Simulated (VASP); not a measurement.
## Potential calculation, with input and output: NaCl

NaCl (Fm-3m, 2 atoms in the cell), computed with Kohn-Sham DFT of a periodic cell, PBE, VASP PAW PBE potentials, recommended, no spin polarisation (VASP 6.6.1).

The structure was built on a prototype by a generator; it need not be a known phase.

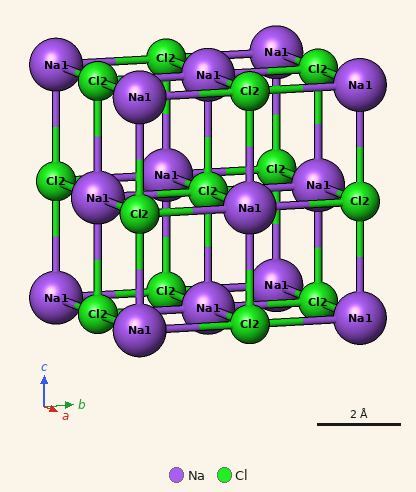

The structure as given in the input (ball-and-stick view of the cell 4 times as large as that of the calculation, set on its symmetry axes, seen slightly off an axis; atoms are numbered from 1 in the order of the input). Near neighbours in the crystal (not all of them lie inside the picture): Na has 6 Cl at 2.85 Å; Cl has 6 Na at 2.85 Å.

**Results in brief**

- outcome: converged
- space group (tolerance 0.01 Å): Fm-3m (225)
- electrons treated: 14
- free energy: −6.7780 eV
- Fermi energy of the self-consistent step: −0.816 eV
- gap on the k-point mesh: 5.00 eV
- pressure: 0.00 GPa
- largest force (length of the vector): under 0.001 eV/Å
- hardware: 1 thread of Intel Xeon @ 2.90GHz (Ice Lake), 360 GiB of memory available, shared host
- wall time: 34 s
- peak memory: 0.2 GiB

**INCAR**
```
SYSTEM = NaCl
PREC     = Accurate       ! precision mode
ENCUT    = 700            ! plane-wave cutoff, eV
EDIFF    = 1E-7           ! SCF threshold, eV
ISMEAR   = 0              ! smearing method
SIGMA    = 0.02           ! smearing width, eV
LREAL    = .FALSE.        ! projectors in reciprocal space
LASPH    = .TRUE.         ! aspherical terms in the spheres
NELM     = 60             ! most SCF steps
ALGO     = Normal         ! electronic algorithm
ISIF     = 2              ! what is computed and relaxed
LWAVE    = .FALSE.        ! write WAVECAR
LCHARG   = .TRUE.         ! write CHGCAR
GGA      = PE             ! functional
LVHAR    = .TRUE.
```

**KPOINTS**
```
Automatic mesh
0
G
  8 8 8
  0 0 0
```

**POSCAR**
```
NaCl                                    
1.0
    0.0000000000      2.8479829240      2.8479829240
    2.8479829240      0.0000000000      2.8479829240
    2.8479829240      2.8479829240      0.0000000000
  Na              Cl            
     1     1
Direct
     0.0000000000000000    0.0000000000000000    0.0000000000000000
     0.5000000000000000    0.5000000000000000    0.5000000000000000
```

Run as:
```bash
cat potpaw_PBE.64/Na_pv/POTCAR potpaw_PBE.64/Cl/POTCAR > POTCAR
mpirun -np 1 vasp_std > vasp.out
```

**OSZICAR**
```
N       E                     dE             d eps       ncg     rms          rms(c)
DAV:   1     0.105595794273E+03    0.10560E+03   -0.84850E+03   638   0.157E+03
DAV:   2     0.319755941345E+01   -0.10240E+03   -0.95257E+02   746   0.300E+02
DAV:   3    -0.674214752299E+01   -0.99397E+01   -0.98668E+01   764   0.907E+01
DAV:   4    -0.697674133966E+01   -0.23459E+00   -0.23408E+00   731   0.149E+01
DAV:   5    -0.698211411369E+01   -0.53728E-02   -0.53722E-02   826   0.228E+00    0.214E+00
DAV:   6    -0.678388604584E+01    0.19823E+00   -0.40377E-01   734   0.421E+00    0.160E+00
DAV:   7    -0.677203149070E+01    0.11855E-01   -0.92728E-02   766   0.206E+00    0.107E+00
DAV:   8    -0.677792951573E+01   -0.58980E-02   -0.10039E-02   650   0.109E+00    0.248E-01
DAV:   9    -0.677787476178E+01    0.54754E-04   -0.20364E-04   785   0.144E-01    0.138E-01
DAV:  10    -0.677803187052E+01   -0.15711E-03   -0.34420E-04   671   0.165E-01    0.517E-02
DAV:  11    -0.677802398193E+01    0.78886E-05   -0.19180E-05   758   0.438E-02    0.107E-02
DAV:  12    -0.677802432376E+01   -0.34183E-06   -0.19793E-06   686   0.149E-02    0.206E-03
DAV:  13    -0.677802477499E+01   -0.45123E-06   -0.33159E-07   692   0.449E-03    0.234E-03
DAV:  14    -0.677802463061E+01    0.14438E-06   -0.36546E-08   439   0.121E-03    0.418E-04
DAV:  15    -0.677802463264E+01   -0.20316E-08   -0.21333E-09   364   0.564E-04
   1 F= -.67780246E+01 E0= -.67780246E+01  d E =-.164703E-11
```

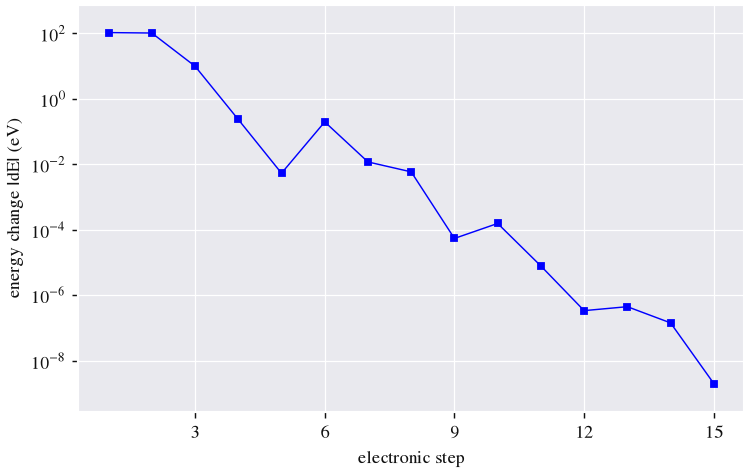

Convergence of the self-consistent field: energy change |dE| against the electronic step. It takes 15 electronic steps. The density is held fixed in the first few steps, and dE rises again when its update begins.

**Parts of OUTCAR**
```
SYSTEM = NaCl
   PREC = Accurate
   ENCUT = 700
   EDIFF = 1E-7
   ISMEAR = 0
   LREAL = .FALSE.
   LASPH = .TRUE.
   NELM = 60
   ISIF = 2
   GGA = PE

 ion  position               nearest neighbor table
   1  0.000  0.000  0.000-
   2  0.500  0.500  0.500-

  LATTYP: Found a face centered cubic cell.
 ALAT       =     5.6959658480

  Lattice vectors:

 A1 = (   0.0000000000,   2.8479829240,   2.8479829240)
 A2 = (   2.8479829240,   0.0000000000,   2.8479829240)
 A3 = (   2.8479829240,   2.8479829240,   0.0000000000)

Analysis of symmetry for initial positions (statically):
=====================================================================
 Subroutine PRICEL returns:
 Original cell was already a primitive cell.

 Routine SETGRP: Setting up the symmetry group for a
 face centered cubic supercell.

 Subroutine GETGRP returns: Found 48 space group operations
 (whereof 48 operations were pure point group operations)
 out of a pool of 48 trial point group operations.

The static configuration has the point symmetry O_h .

Analysis of symmetry for dynamics (positions and initial velocities):
=====================================================================
 Subroutine PRICEL returns:
 Original cell was already a primitive cell.

 Routine SETGRP: Setting up the symmetry group for a
 face centered cubic supercell.

 Subroutine GETGRP returns: Found 48 space group operations
 (whereof 48 operations were pure point group operations)
 out of a pool of 48 trial point group operations.

The dynamic configuration has the point symmetry O_h .

 Subroutine INISYM returns: Found 48 space group operations
 (whereof 48 operations are pure point group operations),
 and found     1 'primitive' translations

----------------------------------------------------------------------------------------

                                     Primitive cell

  volume of cell :      46.2000

  direct lattice vectors                    reciprocal lattice vectors
     0.000000000  2.847982924  2.847982924    -0.175562850  0.175562850  0.175562850
     2.847982924  0.000000000  2.847982924     0.175562850 -0.175562850  0.175562850
     2.847982924  2.847982924  0.000000000     0.175562850  0.175562850 -0.175562850

  length of vectors
     4.027656077  4.027656077  4.027656077     0.304083777  0.304083777  0.304083777

  position of ions in fractional coordinates (direct lattice)
     0.000000000  0.000000000  0.000000000
     0.500000000  0.500000000  0.500000000

  ion indices of the primitive-cell ions
   primitive index   ion index
                 1           1
                 2           2

----------------------------------------------------------------------------------------

 KPOINTS: Automatic mesh

Automatic generation of k-mesh.
 Grid dimensions read from file:
 generate k-points for:    8    8    8

 Generating k-lattice:

  Cartesian coordinates                     Fractional coordinates (reciprocal lattice)
    -0.021945356  0.021945356  0.021945356     0.125000000  0.000000000  0.000000000
     0.021945356 -0.021945356  0.021945356     0.000000000  0.125000000  0.000000000
     0.021945356  0.021945356 -0.021945356     0.000000000  0.000000000  0.125000000

  Length of vectors
     0.038010472  0.038010472  0.038010472

  Shift w.r.t. Gamma in fractional coordinates (k-lattice)
     0.000000000  0.000000000  0.000000000

 Subroutine IBZKPT returns following result:
 ===========================================

 Found     29 irreducible k-points:

 Following reciprocal coordinates:
            Coordinates               Weight
  0.000000  0.000000  0.000000      1.000000
  0.125000  0.000000  0.000000      8.000000
  0.250000  0.000000  0.000000      8.000000
  0.375000  0.000000  0.000000      8.000000
  0.500000  0.000000  0.000000      4.000000
  0.125000  0.125000  0.000000      6.000000
  0.250000  0.125000  0.000000     24.000000
  0.375000  0.125000  0.000000     24.000000
  0.500000  0.125000  0.000000     24.000000
 -0.375000  0.125000  0.000000     24.000000
 -0.250000  0.125000  0.000000     24.000000
 -0.125000  0.125000  0.000000     12.000000
  0.250000  0.250000  0.000000      6.000000
  0.375000  0.250000  0.000000     24.000000
  0.500000  0.250000  0.000000     24.000000
 -0.375000  0.250000  0.000000     24.000000
 -0.250000  0.250000  0.000000     12.000000
  0.375000  0.375000  0.000000      6.000000
  0.500000  0.375000  0.000000     24.000000
 -0.375000  0.375000  0.000000     12.000000
  0.500000  0.500000  0.000000      3.000000
  0.375000  0.250000  0.125000     24.000000
  0.500000  0.250000  0.125000     48.000000
 -0.375000  0.250000  0.125000     24.000000
 [... further k-points ...]
   k-points           NKPTS =     29   k-points in BZ     NKDIM =     29   number of bands    NBANDS=     11
   number of dos      NEDOS =    301   number of ions     NIONS =      2
   total plane-waves  NPLWV =  46656
   dimension x,y,z NGX =    36 NGY =   36 NGZ =   36
   dimension x,y,z NGXF=    72 NGYF=   72 NGZF=   72
   ions per type =               1   1
   NGX,Y,Z   is equivalent  to a cutoff of  14.86, 14.86, 14.86 a.u.
   NGXF,Y,Z  is equivalent  to a cutoff of  29.72, 29.72, 29.72 a.u.
 SYSTEM =  NaCl
   PREC   = accura    normal or accurate (medium, high low for compatibility)
   ISTART =      0    job   : 0-new  1-cont  2-samecut
   ICHARG =      2    charge: 1-file 2-atom 10-const
   ISPIN  =      1    spin polarized calculation?
   LNONCOLLINEAR =      F non collinear calculations
   LSORBIT =      F    spin-orbit coupling
   LASPH  =      T    aspherical Exc in radial PAW
   ENCUT  =  700.0 eV  51.45 Ry    7.17 a.u.   8.69  8.69  8.69*2*pi/ulx,y,z
   NELM   =     60;   NELMIN=  2; NELMDL= -5     # of ELM steps
   EDIFF  = 0.1E-06   stopping-criterion for ELM
   LREAL  =      F    real-space projection
   EDIFFG = 0.1E-05   stopping-criterion for IOM
   NSW    =      0    number of steps for IOM
   IBRION =     -1    ionic relax: 0-MD 1-quasi-New 2-CG
   NFREE  =      0    steps in history (QN), initial steepest desc. (CG)
   ISIF   =      2    stress and relaxation
   ISYM   =      2    0-nonsym 1-usesym 2-fastsym
   POTIM  = 0.5000    time-step for ionic-motion
   TEBEG  =    0.0;   TEEND  =   0.0 temperature during run
   PSTRESS=    0.0 pullay stress
   NELECT =      14.0000    total number of electrons
   NUPDOWN=      -1.0000    fix difference up-down
   EMIN   =  10.00;   EMAX   =-10.00  energy-range for DOS
   EFERMI =   0.00;   METHOD = LEGACY
   ISMEAR =     0;   SIGMA  =   0.02  broadening in eV -4-tet -1-fermi 0-gaus
   EFERMI_NEDOS =   21; number of points for ismear=-14 and -15
   IALGO  =     38    algorithm
   IMIX   =      4    mixing-type and parameters
     AMIX     =   0.40;   BMIX     =  1.00
     AMIX_MAG =   1.60;   BMIX_MAG =  1.00
  volume/ion in A,a.u.               =      23.10       155.89
  Fermi-wavevector in a.u.,A,eV,Ry     =   1.099605  2.077953 16.451235  1.209132
  Thomas-Fermi vector in A             =   2.236003
   LORBIT       =      0    0 simple, 1 ext, 2 COOP (PROOUT), +10 PAW based schemes
   GGA     = PE    functional components
   LHFCALC =     F    Hartree Fock is set to
   AEXX    =    0.0000 exact exchange contribution
   IVDW    =     0    specifies the selected vdW correction
   LEPSILON=     F    determine dielectric tensor
   LRPA    =     F    only Hartree local field effects (RPA)
 non-spin polarized calculation
 Gauss-broadening in eV      SIGMA  =   0.02
  energy-cutoff  :      700.00
  volume of cell :       46.20
 maximum number of plane-waves:      1964
   NGX = 17   NGY = 17   NGZ = 17

 number of electron      14.0000006 magnetization

 Free energy of the ion-electron system (eV)
  ---------------------------------------------------
  ext. energy  EPLUGINS =         0.00000000
  ---------------------------------------------------
  free energy    TOTEN  =        -6.77802463 eV

  energy without entropy =       -6.77802463  energy(sigma->0) =       -6.77802463

 E-fermi :  -0.8158     XC(G=0):  -8.0402     alpha+bet : -7.8503

 val. band max:       -0.8994742237   @ k =   0.0000   0.0000   0.0000
 cond. band min:       4.0961013420   @ k =   0.0000   0.0000   0.0000
 fundamental gap:      4.9955755657
 Fermi energy:        -0.8157892409

 k-point     1 :       0.0000    0.0000    0.0000
  band No.  band energies     occupation
      1     -21.7770      2.00000
      2     -21.7770      2.00000
      3     -21.7770      2.00000
      4     -13.4930      2.00000
      5      -0.8995      2.00000
      6      -0.8995      2.00000
      7      -0.8995      2.00000
      8       4.0961      0.00000
      9      10.1888      0.00000
     10      10.1888      0.00000
     11      10.1888      0.00000

 k-point     2 :       0.1250    0.0000    0.0000
  band No.  band energies     occupation
      1     -21.7807      2.00000
      2     -21.7773      2.00000
      3     -21.7773      2.00000
      4     -13.4500      2.00000
      5      -1.2510      2.00000
      6      -0.9376      2.00000
      7      -0.9376      2.00000
      8       4.5797      0.00000
      9       9.6432      0.00000
     10      10.3728      0.00000
     11      10.3728      0.00000

 k-point     3 :       0.2500    0.0000    0.0000
  band No.  band energies     occupation
      1     -21.7897      2.00000
      2     -21.7780      2.00000
      3     -21.7780      2.00000
      4     -13.3433      2.00000
      5      -1.9458      2.00000
      6      -1.0269      2.00000
      7      -1.0269      2.00000
      8       5.5523      0.00000
      9       9.0418      0.00000
     10      10.4370      0.00000
     11      10.4370      0.00000

 k-point     4 :       0.3750    0.0000    0.0000
  band No.  band energies     occupation
      1     -21.7986      2.00000
      2     -21.7786      2.00000
      3     -21.7786      2.00000
      4     -13.2324      2.00000
      5      -2.5196      2.00000
      6      -1.1125      2.00000
      7      -1.1125      2.00000
      8       6.1907      0.00000
      9       9.1686      0.00000
     10      10.1390      0.00000
     11      10.1390      0.00000

 k-point     5 :       0.5000    0.0000    0.0000
  band No.  band energies     occupation
      1     -21.8022      2.00000
      2     -21.7789      2.00000
      3     -21.7789      2.00000
      4     -13.1852      2.00000
      5      -2.7353      2.00000
      6      -1.1470      2.00000
      7      -1.1470      2.00000
      8       6.3205      0.00000
      9       9.4851      0.00000
     10       9.9993      0.00000
     11       9.9993      0.00000

 [... the levels of 18 k-points are left out ...]

 k-point    24 :      -0.3750    0.2500    0.1250
  band No.  band energies     occupation
      1     -21.7973      2.00000
      2     -21.7841      2.00000
      3     -21.7808      2.00000
      4     -13.1552      2.00000
      5      -2.4724      2.00000
      6      -1.6215      2.00000
      7      -1.2880      2.00000
      8       7.3540      0.00000
      9       8.5074      0.00000
     10       9.2461      0.00000
     11      10.7224      0.00000

 [... further k-points ...]

------------------------ aborting loop because EDIFF is reached ----------------------------------------

  FORCE on cell =-STRESS in cart. coord.  units (eV):
  Direction    XX          YY          ZZ          XY          YZ          ZX
  --------------------------------------------------------------------------------------
  -------------------------------------------------------------------------------------
  Total       -0.0002060     -0.0002060     -0.0002060      0.0000000      0.0000000      0.0000000
  in kB       -0.0071452     -0.0071452     -0.0071452      0.0000000      0.0000000      0.0000000
  external PRESSURE =      -0.0071452 kB  Pullay stress =       0.0000000 kB

 VOLUME and BASIS-vectors are now :
 -----------------------------------------------------------------------------
  energy-cutoff  :      700.00
  volume of cell :       46.20
      direct lattice vectors                 reciprocal lattice vectors
     0.000000000  2.847982924  2.847982924    -0.175562850  0.175562850  0.175562850
     2.847982924  0.000000000  2.847982924     0.175562850 -0.175562850  0.175562850
     2.847982924  2.847982924  0.000000000     0.175562850  0.175562850 -0.175562850

 POSITION                                       TOTAL-FORCE (eV/Angst)
 -----------------------------------------------------------------------------------
      0.00000      0.00000      0.00000         0.000000      0.000000      0.000000
      2.84798      2.84798      2.84798         0.000000      0.000000     -0.000000
 -----------------------------------------------------------------------------------
    total drift:                                0.000000      0.000000      0.000000

  FREE ENERGIE OF THE ION-ELECTRON SYSTEM (eV)
  ---------------------------------------------------
  free  energy   TOTEN  =        -6.7780246326 eV

  energy  without entropy=       -6.7780246326  energy(sigma->0) =       -6.77802463
```

**CONTCAR**
```
NaCl
   1.00000000000000
     0.0000000000000000    2.8479829240000001    2.8479829240000001
     2.8479829240000001    0.0000000000000000    2.8479829240000001
     2.8479829240000001    2.8479829240000001    0.0000000000000000
  Na              Cl
     1     1
Direct
     0.0000000000000000    0.0000000000000000    0.0000000000000000
     0.5000000000000000    0.5000000000000000    0.5000000000000000

  0.00000000E+00  0.00000000E+00  0.00000000E+00
  0.00000000E+00  0.00000000E+00  0.00000000E+00
```
